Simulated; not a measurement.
# C₂H₅AlCl₂: what the fields show

Input

```
crystal:
  periodic: [false, false, false]
  atoms:
    - {symbol: Al, position_ang: [-0.205423, -1.109752, 0.351150]}
    - {symbol: H, position_ang: [1.344527, -0.816297, -0.149259]}
    - {symbol: Cl, position_ang: [-1.198118, -2.364413, -1.009446]}
    - {symbol: Cl, position_ang: [-0.262881, -1.450718, 2.422778]}
    - {symbol: C, position_ang: [-0.633321, 0.899015, -0.066953]}
    - {symbol: C, position_ang: [0.718000, 0.783297, -0.403722]}
    - {symbol: H, position_ang: [-1.376054, 0.890680, -0.855899]}
    - {symbol: H, position_ang: [-0.904090, 1.352102, 0.879314]}
    - {symbol: H, position_ang: [1.026351, 0.681115, -1.438029]}
    - {symbol: H, position_ang: [1.490908, 1.135072, 0.270165]}
basis:
  gaussian: {orbitals: def2-TZVPP}
hamiltonian: {xc: pbe0, dispersion: d4}
output: {orbitals: {seedname: orbitals}}
```

Run with:

```sh
dft run in.yaml --threads 4 --pin off --events-out ev --progress --plain --max-ram 9574MiB
```

A transition-state structure; geometry: PBE0-D4/def2-TZVP.

Computed with RKS PBE0-D4/def2-TZVPP.

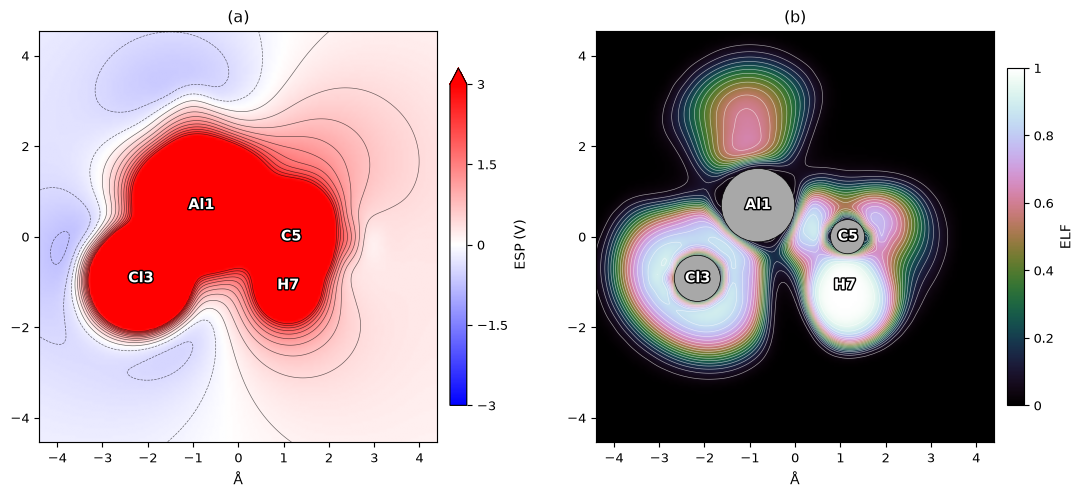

Figure 1. (a) electrostatic potential; (b) electron localisation function on the plane of atoms Cl3, Al1 and C5. Grey discs cover the atomic cores in the ELF map.

> Describe what can be read from this map.

The plane passes through Al, Cl, C and H nuclei. C–Al (2.10 Å): the ELF peaks at about 0.90 between the atoms (a shared but strongly polarised pair). Al–Cl (2.10 Å): the ELF peaks at about 0.85 in the valence shell of Cl, 0.9 Å from its nucleus, and is about 0.80 at the midpoint. C–H (1.08 Å): the ELF climbs to about 1 towards the hydrogen, as it does in any bond to H; a covalent bond by its length. The ELF also peaks beside Cl3, away from the bonds: lone-pair regions. In this plane, outside the dense part of the molecule, the potential is most negative (−0.8 V) near Cl3.

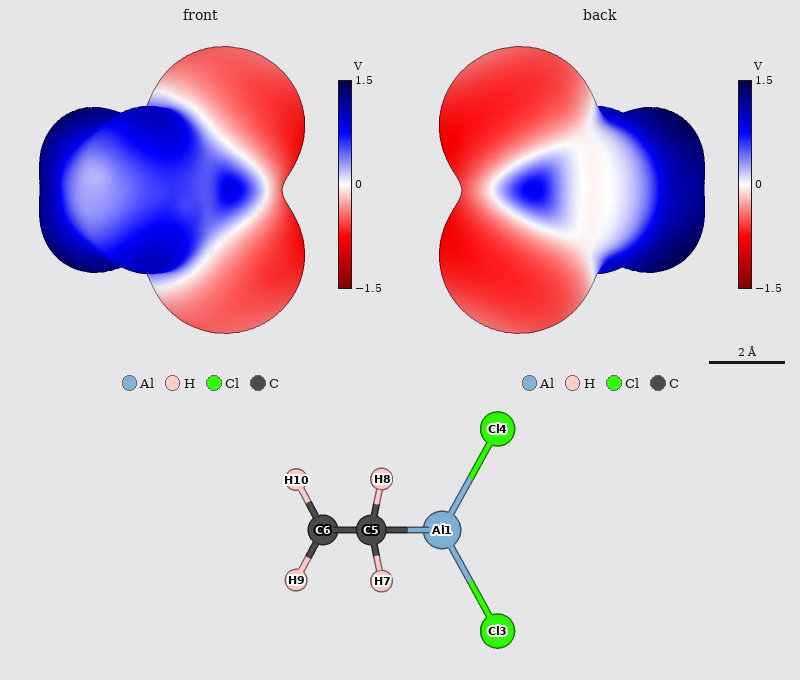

Figure 2. The molecular electrostatic potential painted on the density surface at 0.001 e/bohr³, seen from the front and from behind; the colour scale runs from red (negative) to blue (positive). The bare structure is drawn below in the same view.

> Where is the surface potential most negative and most positive?

The most negative region (about −0.7 V, or −16 kcal/mol for a unit charge) lies over Cl3 and Cl4, the most positive (about +1.4 V, or +32 kcal/mol for a unit charge) over H9 and H10.

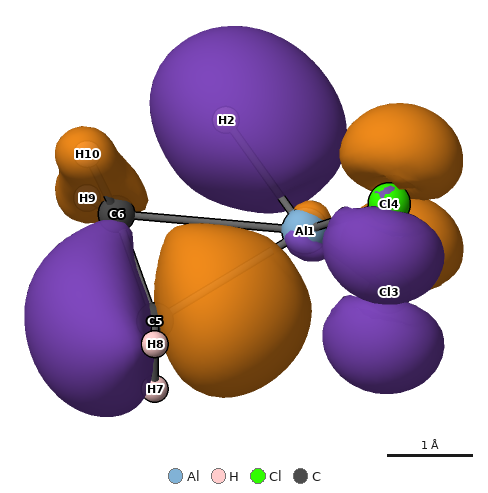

Figure 3. The HOMO at ±0.1 Å⁻³ᐟ² (orange and purple are the two phases), seen from one side.

> What is the character of this orbital?

It lies mainly on C5 (about 30 %), H2 (about 20 %), Al1 (about 15 %), Cl3 (about 10 %), Cl4 (about 10 %) and C6 (about 10 %). Its energy is −7.55 eV.

Cost: the PBE0-D4/def2-TZVPP run behind this (10 atoms in its input) needed 2.6 s (wall time) on 4 threads of Intel Xeon Platinum 8488C. The host was shared, so the time is rough. The program was a development build.
